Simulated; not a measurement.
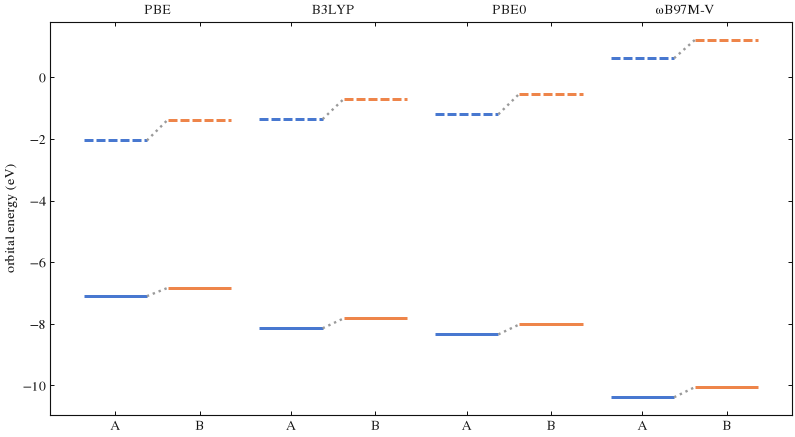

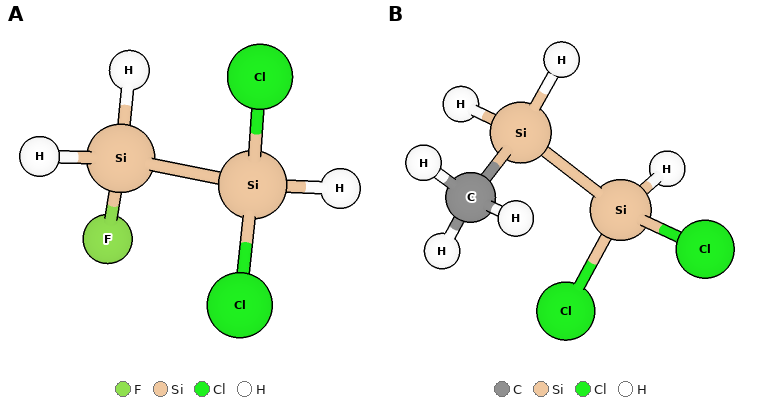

One change: A, Si₂H₃Cl₂F (SMILES F[SiH2][SiH](Cl)Cl), becomes B, CH₆Cl₂Si₂ (SMILES C[SiH2][SiH](Cl)Cl). F on Si is replaced by CH₃. HOMO (solid) and LUMO (dashed) computed in def2-TZVPP at PBE0-D4/def2-TZVP geometries, both minima by their frequencies, gas phase. Empty levels above zero depend strongly on the basis.

### What does the change do to HOMO and LUMO?

PBE: the HOMO rises by 0.27 eV, the LUMO rises by 0.68 eV, and the separation goes from 5.05 to 5.46 eV. B3LYP: the HOMO rises by 0.32 eV, the LUMO rises by 0.65 eV, and the separation goes from 6.78 to 7.12 eV. PBE0: the HOMO rises by 0.33 eV, the LUMO rises by 0.67 eV, and the separation goes from 7.14 to 7.48 eV. ωB97M-V: the HOMO rises by 0.33 eV, the LUMO rises by 0.60 eV, and the separation goes from 11.00 to 11.27 eV.

### Do the functionals agree on the effect?

They agree on the direction for both levels; the HOMO shift lies between 0.27 and 0.33 eV and the LUMO shift between 0.60 and 0.68 eV, while the separations themselves differ by up to 5.9 eV between functionals.

Known limits of this run: one conformer of each flexible molecule.
